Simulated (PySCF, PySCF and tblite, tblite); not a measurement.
# C₆H₁₀Cl₂: a path driven as ring inversion, and NMR exchange

How fast is ring inversion in C₆H₁₀Cl₂ (`Cl[C@@H]1CCCC[C@H]1Cl`), and when do the exchanging lines merge?

Computed with tblite 0.8.0 (tight binding) and PySCF 2.14.0 (DFT, with response routines of our own); each step states its level. Atoms count from 0 throughout.

## (1) The starting structure

18 atoms, charge 0, multiplicity 1; geometry from: force field or distance geometry start.

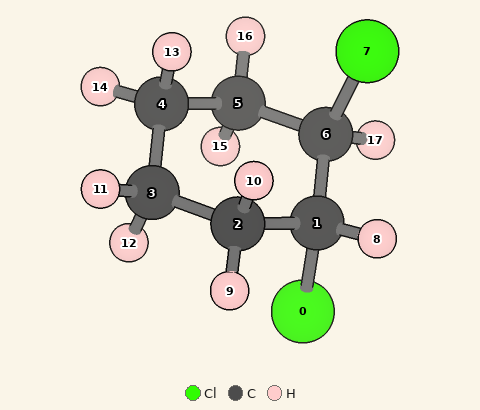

The starting geometry (chlorine green, carbon dark grey, hydrogen pink), atoms numbered.

## (2) GFN2-xTB relaxation, start minimum

Job settings and geometry (Å):

```
{"job": {"xc": "GFN2-xTB", "basis": "xTB", "kind": "relax"}, "charge": 0, "multiplicity": 1}
Cl    -1.902000    -0.453500     1.760300
C     -1.489400    -0.016100     0.054800
C     -0.689100    -1.176300    -0.570300
C      0.719900    -1.298700    -0.029100
C      1.487500     0.008300    -0.087700
C      0.719900     1.155400     0.566100
C     -0.707600     1.308300     0.039400
Cl    -0.662400     1.966400    -1.629600
H     -2.440000     0.089100    -0.448900
H     -1.237800    -2.121800    -0.435200
H     -0.640500    -1.012400    -1.658800
H      1.256700    -2.079300    -0.582300
H      0.680800    -1.648100     1.030300
H      1.696400     0.253500    -1.147100
H      2.460400    -0.099500     0.393500
H      0.692200     0.977100     1.662900
H      1.281700     2.095400     0.436900
H     -1.235500     2.058200     0.633200
```

On the command line:

```
$ OMP_NUM_THREADS=1 python ens_run.py task.json out
```

The driver reads the study from task.json and runs its stages one after another.

Log:

```text
step      E/eV     max force
  0    -736.75451    1.215
  1    -736.79973    0.379
  2    -736.80940    0.243
  3    -736.82316    0.187
  4    -736.82745    0.206
  5    -736.83237    0.139
  6    -736.83484    0.158
  7    -736.83725    0.146
  8    -736.83906    0.106
  9    -736.84066    0.090
 10    -736.84206    0.099
 11    -736.84379    0.145
 12    -736.84615    0.160
 13    -736.84890    0.143
 14    -736.85095    0.080
 15    -736.85198    0.072
 16    -736.85258    0.082
 17    -736.85312    0.064
 18    -736.85354    0.050
 19    -736.85377    0.034
 20    -736.85389    0.024
 21    -736.85397    0.020
 22    -736.85402    0.015
 23    -736.85406    0.013
 24    -736.85408    0.009
 25    -736.85409    0.008
 26    -736.85410    0.007
 27    -736.85411    0.005
 28    -736.85411    0.006
 29    -736.85412    0.005
 30    -736.85412    0.005
 31    -736.85413    0.007
 32    -736.85413    0.007
 33    -736.85414    0.007
 34    -736.85415    0.006
 35    -736.85415    0.005
 36    -736.85416    0.005
 37    -736.85416    0.005
 38    -736.85417    0.007
 39    -736.85417    0.007
 40    -736.85418    0.004
 41    -736.85418    0.003
```

The energy fell by 0.100 eV, and the atoms moved 0.07 Å (root mean square).

## (3) Relaxed scan, ring torsion 4 driven

Job settings and geometry (Å):

```
{"job": {"xc": "GFN2-xTB", "basis": "xTB", "coordinate": [["t", [4, 5, 6, 1], 1.0]], "kind": "drive"}, "charge": 0, "multiplicity": 1}
Cl    -1.825063    -0.435515     1.762828
C     -1.457985    -0.027958     0.055497
C     -0.678136    -1.160864    -0.595765
C      0.715720    -1.300047     0.009060
C      1.479180     0.013847    -0.119905
C      0.725129     1.133225     0.591784
C     -0.688490     1.286215     0.049505
Cl    -0.638811     1.881521    -1.641245
H     -2.429999     0.100815    -0.428717
H     -1.235572    -2.092492    -0.486784
H     -0.594669    -0.935553    -1.661427
H      1.254590    -2.098799    -0.502356
H      0.628143    -1.571150     1.062834
H      1.595417     0.268514    -1.175016
H      2.474194    -0.086221     0.315776
H      0.647528     0.903418     1.656951
H      1.257580     2.079608     0.485033
H     -1.237515     2.047752     0.610289
```

Log:

```text
point  coordinate     E/eV
  0     40.500     -736.80518
  1     27.700     -736.68838
  2     14.500     -736.54804
  3      0.800     -736.43152
  4    -13.200     -736.38559
  5    -26.900     -736.41882
  6    -40.400     -736.49747
  7    -53.300     -736.57622
```

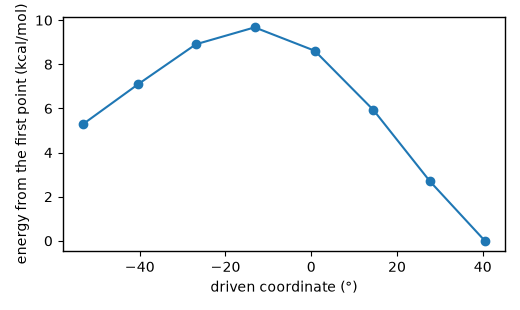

Energy along the scan.

## (4) Relaxed scan, ring torsion 1 driven

Job settings and geometry (Å):

```
{"job": {"xc": "GFN2-xTB", "basis": "xTB", "coordinate": [["t", [1, 2, 3, 4], 1.0]], "kind": "drive"}, "charge": 0, "multiplicity": 1}
Cl    -2.620644    -0.643505     1.023781
C     -1.457419     0.009233    -0.176077
C     -0.562907    -1.117511    -0.694672
C      0.643672    -1.298679     0.218396
C      1.548461    -0.060813     0.161253
C      0.746510     1.211872    -0.144395
C     -0.636525     1.116591     0.483252
Cl    -1.492014     2.680244     0.316759
H     -2.070019     0.415061    -0.984406
H     -1.143039    -2.038575    -0.752114
H     -0.227076    -0.870984    -1.703636
H      1.205731    -2.184743    -0.077167
H      0.285750    -1.460282     1.236255
H      2.307010    -0.187904    -0.612001
H      2.067204     0.050602     1.114033
H      1.265215     2.086574     0.248305
H      0.635976     1.349943    -1.220960
H     -0.548577     0.940004     1.557827
```

Log:

```text
point  coordinate     E/eV
  0    -53.000     -736.57073
  1    -39.500     -736.48436
  2    -25.600     -736.39946
  3    -11.400     -736.35956
  4      3.000     -736.39320
  5     17.300     -736.50376
  6     31.000     -736.64117
  7     44.300     -736.75985
  8     57.100     -736.81429
```

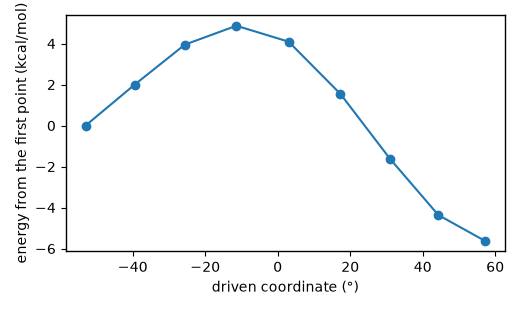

Energy along the scan.

## (5) Nudged elastic band, leg 1

Job settings and geometry (Å):

```
{"job": {"xc": "GFN2-xTB", "basis": "xTB", "kind": "neb"}, "charge": 0, "multiplicity": 1}
Cl    -1.825063    -0.435515     1.762828
C     -1.457985    -0.027958     0.055497
C     -0.678136    -1.160864    -0.595765
C      0.715720    -1.300047     0.009060
C      1.479180     0.013847    -0.119905
C      0.725129     1.133225     0.591784
C     -0.688490     1.286215     0.049505
Cl    -0.638811     1.881521    -1.641245
H     -2.429999     0.100815    -0.428717
H     -1.235572    -2.092492    -0.486784
H     -0.594669    -0.935553    -1.661427
H      1.254590    -2.098799    -0.502356
H      0.628143    -1.571150     1.062834
H      1.595417     0.268514    -1.175016
H      2.474194    -0.086221     0.315776
H      0.647528     0.903418     1.656951
H      1.257580     2.079608     0.485033
H     -1.237515     2.047752     0.610289
```

Log:

```text
image   E - E0 / eV
  0       0.0000
  1       0.1049
  2       0.3055
  3       0.4597
  4       0.4280
  5       0.2975
  6       0.2404
```

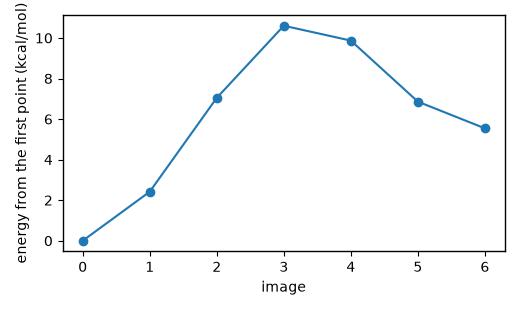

Energy along the band.

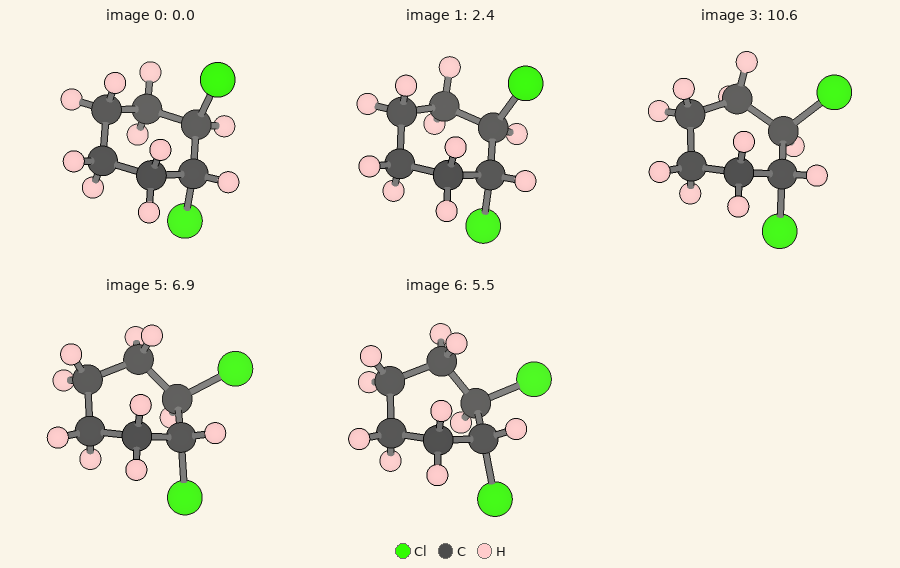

Images along the band, with energies in kcal/mol.

## (6) Saddle search, leg 1

Job settings and geometry (Å):

```
{"job": {"xc": "GFN2-xTB", "basis": "xTB", "kind": "saddle"}, "charge": 0, "multiplicity": 1}
Cl    -2.172390    -0.736138     1.464435
C     -1.469013    -0.067331    -0.052189
C     -0.601994    -1.137501    -0.688849
C      0.648838    -1.336745     0.153426
C      1.541758    -0.111908     0.010772
C      0.816880     1.230923     0.233688
C     -0.724636     1.232286     0.276122
Cl    -1.323183     2.500456    -0.858041
H     -2.334555     0.155455    -0.677603
H     -1.176687    -2.061448    -0.766333
H     -0.330124    -0.814495    -1.696271
H      1.192703    -2.222626    -0.176237
H      0.361058    -1.484360     1.195042
H      1.968587    -0.119587    -0.993386
H      2.370328    -0.184474     0.715698
H      1.166507     1.673324     1.167177
H      1.125356     1.907308    -0.563668
H     -1.059433     1.576862     1.256216
```

Log:

```text
step      E/eV     max force
  0    -736.39444   0.0497
  1    -736.38876   0.0510
  2    -736.38627   0.0748
  3    -736.38671   0.0239
  4    -736.38675   0.0035
lowest wavenumbers (cm-1): -147.7 44.7 200.7 211.9 269.1 324.4
```

Point group C1; 1 imaginary mode, 148i cm⁻¹, carried by C5, H16, H15, C4. Steps downhill from it reached both ends.

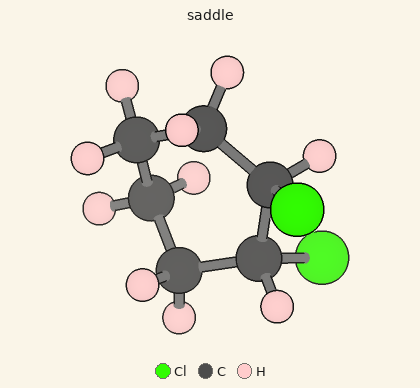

The saddle point.

## (7) Nudged elastic band, leg 2

Job settings and geometry (Å):

```
{"job": {"xc": "GFN2-xTB", "basis": "xTB", "kind": "neb"}, "charge": 0, "multiplicity": 1}
Cl    -2.620644    -0.643505     1.023781
C     -1.457419     0.009233    -0.176077
C     -0.562907    -1.117511    -0.694672
C      0.643672    -1.298679     0.218396
C      1.548461    -0.060813     0.161253
C      0.746510     1.211872    -0.144395
C     -0.636525     1.116591     0.483252
Cl    -1.492014     2.680244     0.316759
H     -2.070019     0.415061    -0.984406
H     -1.143039    -2.038575    -0.752114
H     -0.227076    -0.870984    -1.703636
H      1.205731    -2.184743    -0.077167
H      0.285750    -1.460282     1.236255
H      2.307010    -0.187904    -0.612001
H      2.067204     0.050602     1.114033
H      1.265215     2.086574     0.248305
H      0.635976     1.349943    -1.220960
H     -0.548577     0.940004     1.557827
```

Log:

```text
image   E - E0 / eV
  0       0.0000
  1       0.0936
  2       0.2191
  3       0.2315
  4       0.0854
  5      -0.1214
  6      -0.2020
```

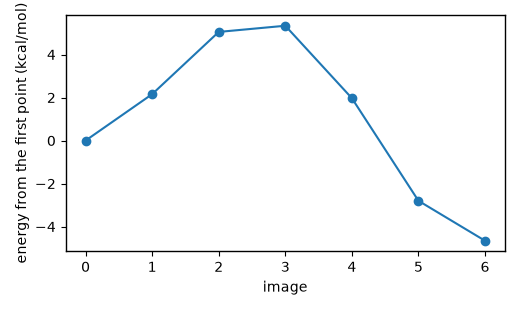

Energy along the band.

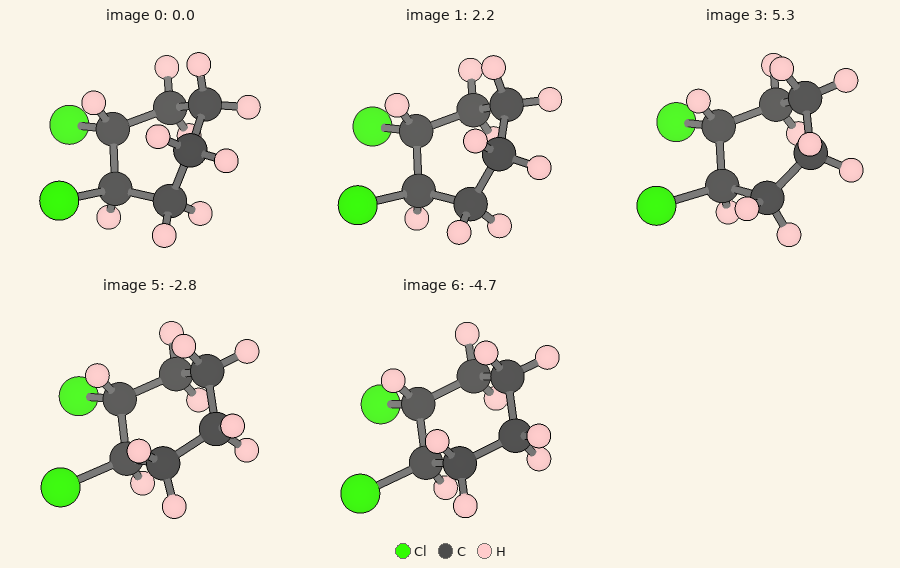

Images along the band, with energies in kcal/mol.

## (8) Saddle search, leg 2

Job settings and geometry (Å):

```
{"job": {"xc": "GFN2-xTB", "basis": "xTB", "kind": "saddle"}, "charge": 0, "multiplicity": 1}
Cl    -2.934913    -0.198653     0.714798
C     -1.431181     0.084094    -0.227067
C     -0.688084    -1.252202    -0.413785
C      0.833386    -1.306869    -0.135629
C      1.506945    -0.018848     0.351123
C      0.770065     1.225033    -0.124135
C     -0.628487     1.170043     0.464287
Cl    -1.461133     2.742914     0.262890
H     -1.771309     0.461637    -1.194918
H     -1.177744    -1.994291     0.215228
H     -0.854027    -1.565578    -1.445276
H      1.326529    -1.629813    -1.052513
H      1.017459    -2.081810     0.608905
H      2.536633     0.003815    -0.008137
H      1.541913    -0.005576     1.442198
H      1.281358     2.126460     0.214048
H      0.714850     1.247920    -1.213636
H     -0.582259     0.991724     1.541618
```

Log:

```text
step      E/eV     max force
  0    -736.38231   0.0577
  1    -736.37112   0.0742
  2    -736.36435   0.1337
  3    -736.36839   0.0427
  4    -736.36571   0.0443
  5    -736.36475   0.0454
  6    -736.36570   0.0192
  7    -736.36746   0.0377
  8    -736.36935   0.0489
  9    -736.37144   0.0566
 10    -736.37368   0.0546
 11    -736.37660   0.0404
 12    -736.37882   0.0863
 13    -736.37784   0.0103
 14    -736.37927   0.0243
 15    -736.38060   0.0281
 16    -736.38182   0.0150
 17    -736.38300   0.0447
 18    -736.38242   0.0058
 19    -736.38311   0.0153
 20    -736.38368   0.0163
 21    -736.38414   0.0088
 22    -736.38450   0.0266
 23    -736.38434   0.0032
lowest wavenumbers (cm-1): -133.1 28.5 189.6 221.2 313.1 321.4
```

Point group C1; 1 imaginary mode, 133i cm⁻¹, carried by C2, Cl0, C3, H9. It was not shown to link both ends.

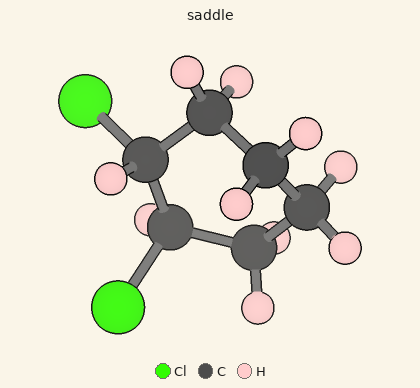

The saddle point.

## (9) Saddle search, leg 2

Job settings and geometry (Å):

```
{"job": {"xc": "GFN2-xTB", "basis": "xTB", "kind": "saddle"}, "charge": 0, "multiplicity": 1}
Cl    -2.900268    -0.246044     0.785298
C     -1.441486     0.078319    -0.213955
C     -0.675265    -1.232276    -0.474019
C      0.814109    -1.320342    -0.066484
C      1.517619    -0.013028     0.329289
C      0.763721     1.223782    -0.140308
C     -0.627219     1.163748     0.465422
Cl    -1.465235     2.734792     0.279334
H     -1.831155     0.470321    -1.156982
H     -1.209246    -2.036585     0.031274
H     -0.747153    -1.436440    -1.543333
H      1.349678    -1.765630    -0.905560
H      0.904685    -2.018028     0.766380
H      2.527979    -0.004517    -0.081835
H      1.609390     0.041268     1.415803
H      1.276485     2.125037     0.197224
H      0.695376     1.253194    -1.228503
H     -0.562017     0.982430     1.540955
```

Log:

```text
step      E/eV     max force
  0    -736.35956   0.0400
  1    -736.36199   0.0474
  2    -736.36386   0.0754
  3    -736.36620   0.0727
  4    -736.36860   0.0852
  5    -736.37101   0.1234
  6    -736.37469   0.0369
  7    -736.37708   0.0810
  8    -736.37599   0.0090
  9    -736.37751   0.0235
 10    -736.37898   0.0286
 11    -736.38039   0.0157
 12    -736.38189   0.0452
 13    -736.38110   0.0067
 14    -736.38198   0.0150
 15    -736.38275   0.0167
 16    -736.38341   0.0093
 17    -736.38403   0.0269
 18    -736.38372   0.0036
lowest wavenumbers (cm-1): -137.6 29.0 186.9 220.4 310.7 320.7
```

Point group C1; 1 imaginary mode, 138i cm⁻¹, carried by C2, C3, Cl0, H9. It was not shown to link both ends.

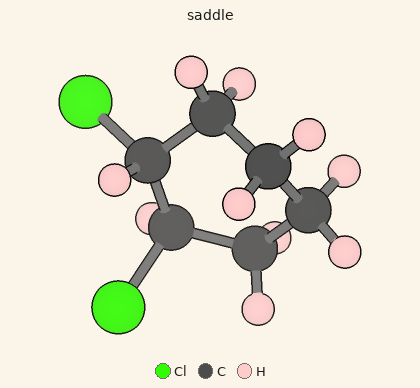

The saddle point.

## (10) Shieldings, start: revPBE/pcSseg-1

Job settings and geometry (Å):

```
{"job": {"kind": "nmr", "xc": "revPBE", "basis": "pcSseg-1", "pop": false}, "charge": 0, "multiplicity": 1}
Cl    -1.825063    -0.435515     1.762828
C     -1.457985    -0.027958     0.055497
C     -0.678136    -1.160864    -0.595765
C      0.715720    -1.300047     0.009060
C      1.479180     0.013847    -0.119905
C      0.725129     1.133225     0.591784
C     -0.688490     1.286215     0.049505
Cl    -0.638811     1.881521    -1.641245
H     -2.429999     0.100815    -0.428717
H     -1.235572    -2.092492    -0.486784
H     -0.594669    -0.935553    -1.661427
H      1.254590    -2.098799    -0.502356
H      0.628143    -1.571150     1.062834
H      1.595417     0.268514    -1.175016
H      2.474194    -0.086221     0.315776
H      0.647528     0.903418     1.656951
H      1.257580     2.079608     0.485033
H     -1.237515     2.047752     0.610289
```

Log:

```text
coarse grid: 15968 points
cycle   1  E = -1154.6369304039  dE =  6.678e-01  |g| = 5.094e-01  |ddm| = 3.868e+00
cycle   2  E = -1154.5592119778  dE =  7.772e-02  |g| = 7.576e-01  |ddm| = 1.249e+00
cycle   3  E = -1154.7071794288  dE = -1.480e-01  |g| = 9.150e-02  |ddm| = 7.855e-01
cycle   4  E = -1154.7090014611  dE = -1.822e-03  |g| = 2.776e-02  |ddm| = 1.508e-01
cycle   5  E = -1154.7091093850  dE = -1.079e-04  |g| = 1.530e-02  |ddm| = 4.458e-02
cycle   6  E = -1154.7091667004  dE = -5.732e-05  |g| = 2.811e-03  |ddm| = 1.772e-02
cycle   7  E = -1154.7091685701  dE = -1.870e-06  |g| = 6.271e-04  |ddm| = 3.815e-03
final grid: 144464 points
cycle   8  E = -1154.7656541623  dE = -1.029e-04  |g| = 1.475e-02  |ddm| = 6.149e-02
cycle   9  E = -1154.7655710570  dE =  8.311e-05  |g| = 2.281e-02  |ddm| = 3.376e-02
cycle  10  E = -1154.7656978269  dE = -1.268e-04  |g| = 4.351e-03  |ddm| = 2.521e-02
cycle  11  E = -1154.7657016980  dE = -3.871e-06  |g| = 1.066e-03  |ddm| = 6.212e-03
cycle  12  E = -1154.7657019754  dE = -2.774e-07  |g| = 1.871e-04  |ddm| = 1.117e-03
cycle  13  E = -1154.7657019843  dE = -8.874e-09  |g| = 4.052e-05  |ddm| = 2.865e-04
cycle  14  E = -1154.7657019847  dE = -4.075e-10  |g| = 7.809e-06  |ddm| = 5.565e-05
converged SCF energy = -1154.7657019847

GIAO shielding tensors (ppm)
atom      isotropic    diamagn.    paramagn.     s11        s22        s33       span
  0 Cl     754.652    1147.078    -392.427    526.247    704.065   1033.643    507.395
  1 C      115.403     246.110    -130.707     84.810    108.374    153.026     68.216
  2 C      150.138     245.533     -95.395    145.498    146.358    158.556     13.058
  3 C      158.115     245.499     -87.384    151.604    155.788    166.951     15.347
  4 C      158.124     245.496     -87.372    151.611    155.804    166.957     15.346
  5 C      150.131     245.536     -95.405    145.486    146.349    158.557     13.071
  6 C      115.440     246.092    -130.652     84.826    108.434    153.059     68.233
  7 Cl     755.018    1147.072    -392.054    526.867    704.218   1033.969    507.102
  8 H       27.441      30.015      -2.574     21.964     28.355     32.004     10.040
  9 H       30.026      29.073       0.953     25.485     28.003     36.590     11.105
 10 H       29.227      29.489      -0.262     25.237     28.666     33.777      8.540
 11 H       30.323      28.684       1.639     25.291     27.903     37.774     12.483
 12 H       29.730      29.485       0.245     25.618     29.495     34.079      8.461
 13 H       29.735      29.482       0.252     25.623     29.491     34.090      8.467
 14 H       30.324      28.685       1.638     25.292     27.904     37.775     12.483
 15 H       29.220      29.490      -0.270     25.225     28.677     33.759      8.534
 16 H       30.027      29.074       0.953     25.484     28.006     36.590     11.105
 17 H       27.442      30.014      -2.572     21.954     28.368     32.003     10.048
```

Run time: 47 s. Hardware: 1 thread of Arm Neoverse V1, shared host; peak memory 0.71 GiB.

This run: HOMO -6.91 eV, LUMO -0.66 eV; dipole 0.95 D.

(Continued in part 2 of 2.)
